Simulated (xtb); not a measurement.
## Energy and gradient calculation of C2H7BNO (charge −1)

- system: C2H7BNO, charge −1, SMILES [BH3-]N(C)C=O
- method: GFN-FF (xtb 6.7.1)

The geometry comes from this level: GFN2-xTB.

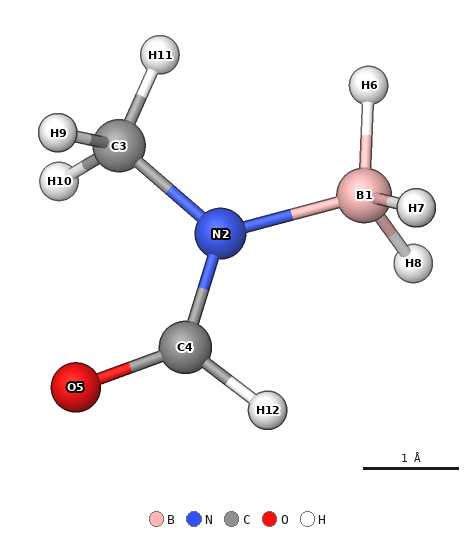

Figure 1. The structure (ball-and-stick view, seen at a tilt; atoms are numbered from 1 in the order of the input). Bond lengths as drawn: B–H 1.21 Å, B–N 1.57 Å, C–H 1.09 to 1.11 Å, C–N 1.31 to 1.44 Å and C–O 1.24 Å.

### The input (input.xyz)
```
12
start
B     -0.75604000    -0.16499000     1.26759000
N     -0.06252000    -0.04098000    -0.13749000
C      1.26327000     0.50628000    -0.28691000
C     -0.64823000    -0.43500000    -1.24323000
O     -0.19526000    -0.38759000    -2.39223000
H      0.00012000     0.28445000     2.10043000
H     -1.78929000     0.47218000     1.25262000
H     -0.98176000    -1.33677000     1.49269000
H      1.25410000     1.36936000    -0.96462000
H      1.94655000    -0.23717000    -0.71700000
H      1.63196000     0.81452000     0.68875000
H     -1.66289000    -0.84431000    -1.06061000
```

Run as:
```bash
xtb --grad --gfnff -c -1 --uhf 0 -- input.xyz > out.txt
```

### Log
```
* xtb version 6.7.1
   ID    Z sym.   atoms
    1    5 B      1
    2    7 N      2
    3    6 C      3, 4
    4    8 O      5
    5    1 H      6-12

           -------------------------------------------------
          |                Calculation Setup                |
           -------------------------------------------------

          program call               : xtb --grad --gfnff -c -1 --uhf 0 -- input.xyz
          coordinate file            : input.xyz
          omp threads                :                     1

          ==================== Thresholds ====================
          CN  :   150.00000
          rep :   500.00000
          disp:  2500.00000
          HB1 :   250.00000
          HB2 :   450.00000

          Pauling EN used:
          Z : 1  EN :  2.20
          Z : 5  EN :  2.04
          Z : 6  EN :  2.55
          Z : 7  EN :  3.04
          Z : 8  EN :  3.44
          electric field strengths (au): 0.000

           -------------------------------------------------
          |           Force Field Initialization            |
           -------------------------------------------------

          distances ...
          ----------------------------------------
          generating topology and atomic info file ...
          pair mat ...
          computing topology distances matrix with Floyd-Warshall algo ...
          making topology EEQ charges ...
          #fragments for EEQ constrain: 1
          ----------------------------------------
          generating topology and atomic info file ...
          pair mat ...
          computing topology distances matrix with Floyd-Warshall algo ...
          making topology EEQ charges ...
          #fragments for EEQ constrain: 1
          rings ...
          # BATM   74
          # H in HB   0

  atom   neighbors  erfCN metchar sp-hybrid imet pi  qest     coordinates
    1  B       4    3.42   0.04         3    0    0   0.009   -1.428709   -0.311786    2.395398
    2  N       3    2.78   0.00         2    0    1  -0.216   -0.118146   -0.077441   -0.259818
    3  C       4    3.51   0.00         3    0    0   0.011    2.387234    0.956731   -0.542181
    4  C       3    2.82   0.00         2    0    1   0.107   -1.224977   -0.822031   -2.349364
    5  O       1    0.98   0.00         2    0    1  -0.517   -0.368988   -0.732439   -4.520660
    6  H       1    0.94   0.02         0    0    0  -0.060    0.000227    0.537533    3.969237
    7  H       1    0.94   0.02         0    0    0  -0.060   -3.381268    0.892291    2.367109
    8  H       1    0.94   0.02         0    0    0  -0.060   -1.855258   -2.526129    2.820775
    9  H       1    0.97   0.00         0    0    0  -0.056    2.369906    2.587715   -1.822868
   10  H       1    0.97   0.00         0    0    0  -0.056    3.678446   -0.448186   -1.354934
   11  H       1    0.97   0.00         0    0    0  -0.056    3.083957    1.539220    1.301549
   12  H       1    0.97   0.01         0    0    0  -0.046   -3.142407   -1.595515   -2.004262

          #atoms :   12
          #bonds :   11
          #angl  :   18
          #tors  :   18
          #nmol  :   1
          #optfrag :   1
           -------------------------------------------------
          |                   G F N - F F                   |
          |          A general generic force-field          |
          |                  Version 1.0.3                  |
           -------------------------------------------------
          Number of HB bonds (bound hydrogen)     0
          Number of HB bonds (unbound hydrogen)   0
          Number of XB bonds                      0

 E+G (total)                   0 d,  0 h,  0 min,  0.000 sec
 distance/D3 list               ...        0 min,  0.000 sec (  1.061%)
 non bonded repulsion           ...        0 min,  0.000 sec ( 17.153%)
 dCN                            ...        0 min,  0.000 sec (  4.297%)
 EEQ energy and q               ...        0 min,  0.000 sec ( 11.403%)
 D3                             ...        0 min,  0.000 sec ( 13.691%)
 EEQ gradient                   ...        0 min,  0.000 sec (  2.818%)
 bonds                          ...        0 min,  0.000 sec (  9.752%)
 bend and torsion               ...        0 min,  0.000 sec ( 15.114%)
 bonded ATM                     ...        0 min,  0.000 sec (  9.257%)
 HB/XB (incl list setup)        ...        0 min,  0.000 sec (  9.011%)

         :::::::::::::::::::::::::::::::::::::::::::::::::::::
         ::                     SUMMARY                     ::
         :::::::::::::::::::::::::::::::::::::::::::::::::::::
         :: total energy              -2.876525545109 Eh    ::
         :: gradient norm              0.084511067431 Eh/a0 ::
         ::.................................................::
         :: bond energy               -1.746189761663 Eh    ::
         :: angle energy               0.003935521138 Eh    ::
         :: torsion energy             0.000240885173 Eh    ::
         :: repulsion energy           0.081613860439 Eh    ::
         :: electrostat energy        -1.208580615347 Eh    ::
         :: dispersion energy         -0.005588570311 Eh    ::
         :: HB energy                  0.000000000000 Eh    ::
         :: XB energy                  0.000000000000 Eh    ::
         :: bonded atm energy         -0.001956864537 Eh    ::
         :: external energy            0.000000000000 Eh    ::
         :: add. restraining           0.000000000000 Eh    ::
         :: total charge              -1.000000000000 e     ::
         :::::::::::::::::::::::::::::::::::::::::::::::::::::

           -------------------------------------------------
          |                Property Printout                |
           -------------------------------------------------

molecular dipole:
                 x           y           z       tot (Debye)
 q only:        0.193       0.302       1.721       4.468

           -------------------------------------------------
          | TOTAL ENERGY               -2.876525545109 Eh   |
          | GRADIENT NORM               0.084511067431 Eh/α |
           -------------------------------------------------
########################################################################
[WARNING] Runtime exception occurred
-1- gfnff_setup: Could not read topology file.
########################################################################

------------------------------------------------------------------------
------------------------------------------------------------------------
 total:
 *  cpu-time:     0 d,  0 h,  0 min,  0.002 sec
 * ratio c/w:     0.999 speedup
 SCF:
 *  cpu-time:     0 d,  0 h,  0 min,  0.000 sec
 * ratio c/w:     0.997 speedup
```

### Standard error
```
normal termination of xtb
```

### Results in brief

| quantity | value |
| --- | --- |
| outcome | converged |
| total energy | −2.876526 hartree |
| dispersion energy | −0.005589 hartree |
| largest force | 2.699 eV/Å |
| hardware | 1 thread of Intel Xeon (Granite Rapids), 128 GiB of memory available, shared host |
| peak memory | 0.067 GiB |
